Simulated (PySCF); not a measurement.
**C2H6P, charge −1, SMILES `C[P-]C`: what the electrons do**

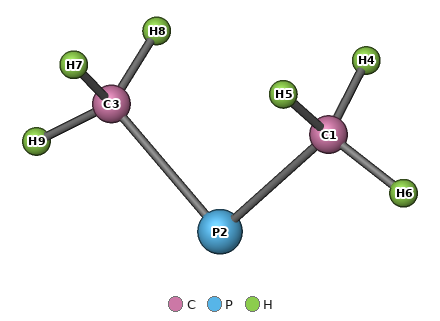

The molecule, with its atoms numbered as below. No frequency check shows the geometry to be a minimum.

Coordinates in Å:

```
C1      -1.3700    0.5285   -0.0000
P2       0.0000   -0.7315    0.0000
C3       1.3700    0.5285    0.0000
H4      -1.3227    1.1629    0.8902
H5      -1.3227    1.1629   -0.8903
H6      -2.3165   -0.0104    0.0001
H7       1.3227    1.1629   -0.8902
H8       1.3226    1.1630    0.8903
H9       2.3165   -0.0104   -0.0001
```

## 1. In an electric field

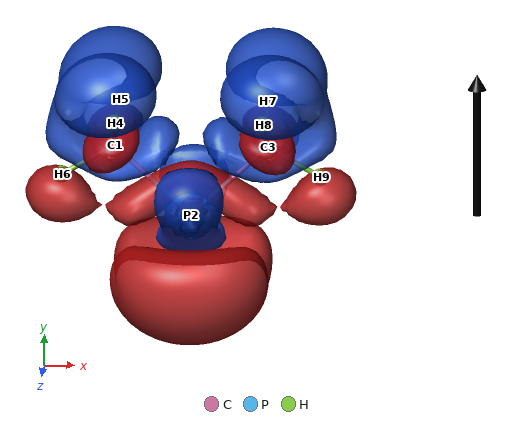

Change of the electron density in a uniform field of 0.15 V/Å along +y (arrow), surfaces at ±0.0008 e/Å³ (red: gain, blue: loss).

Level of theory: BLYP/def2-SVPD (PySCF), at a geometry from GFN2-xTB. For an anion such functionals hold the outermost electrons too loosely, so the response is rough.

**How large is the response?**

The induced dipole is 0.63 D (along the field); α along this axis, from the fields in both directions, is 84 bohr³ (12.4 Å³).

**Which atoms gain and lose the most charge?**

Electrons gather most on P2 (Hirshfeld charge changes by −0.026 e) and leave H4, H5, H7 and H8 alike most (+0.006 e); 0.048 electrons are displaced in all.

## 2. Removing or adding an electron

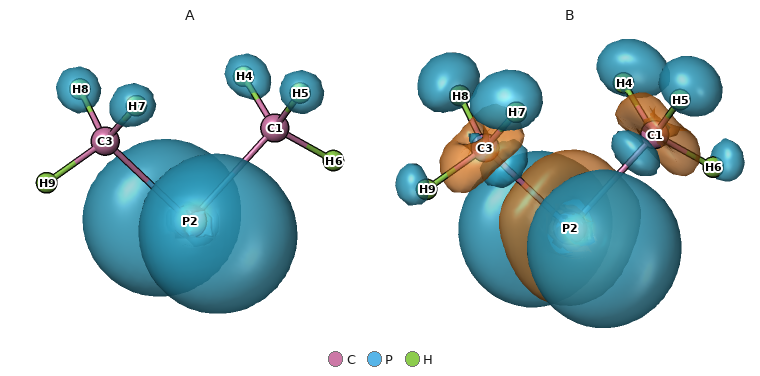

The Fukui function f⁻ from two separate SCF calculations and the density of the HOMO, at ±0.02 e/Å³ (light blue positive, orange negative).

Computed with PySCF, PBE0/6-311+G**, geometry: GFN2-xTB. The highest occupied Kohn–Sham orbital has positive energy, a self-interaction fault of such functionals for anions.

**Which panel is which, and how good is the frozen-orbital picture?**

B is f⁻ (it has negative regions), A the HOMO density. The HOMO lies on P2 (78 %) and C1 and C3 (6 % each); f⁻ (Hirshfeld-condensed) is largest on P2 (0.60); the vertical detachment energy is 0.46 eV. Relaxation shifts 18 % of the electron between atoms. The orbital energy is 1.32 eV.

## 3. Localised orbitals

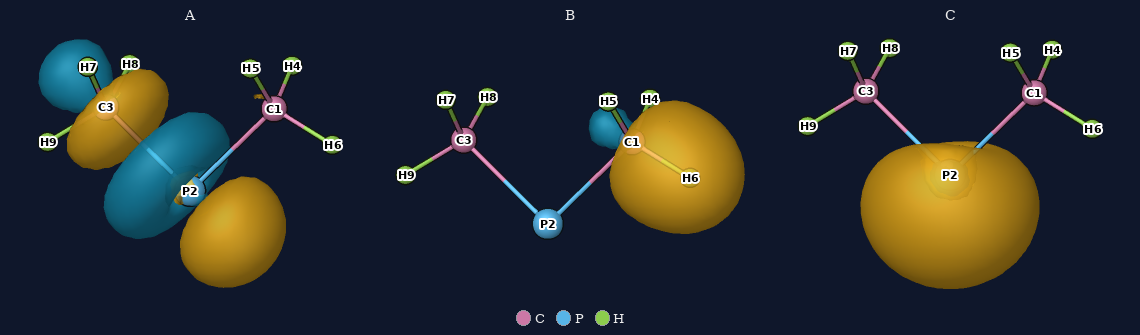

Intrinsic bond orbitals (IBO), occupied and valence-virtual; each surface holds about 80 % of the orbital's density. Energies are diagonal elements of the Fock matrix.

Method: B3LYP/def2-SVPD; geometry: GFN2-xTB; program: PySCF.

**Name the orbitals, with their atomic make-up and energies.**

By panel:
- A: σ* orbital P2–C3 (P2 62 %, C3 38 %; 11.1 eV)
- B: σ bond C1–H6 (C1 56 %, H6 44 %; −7.9 eV)
- C: lone pair on P2 (sp0.4-type) (P2 99 %; −3.6 eV)

**Which has the smallest and which the largest spatial spread?**

Smallest: B (0.86 Å); largest: A (1.40 Å).

**How do all the valence pairs divide up?**

10 pairs: 8 σ bonds and 2 lone pairs.

Cost: 3 timed runs behind this (inputs of 9 atoms) took 8.1 s to 2.3 min of wall time each, on one thread of Arm Neoverse V2. The hosts were shared with other jobs, which can slow a run.
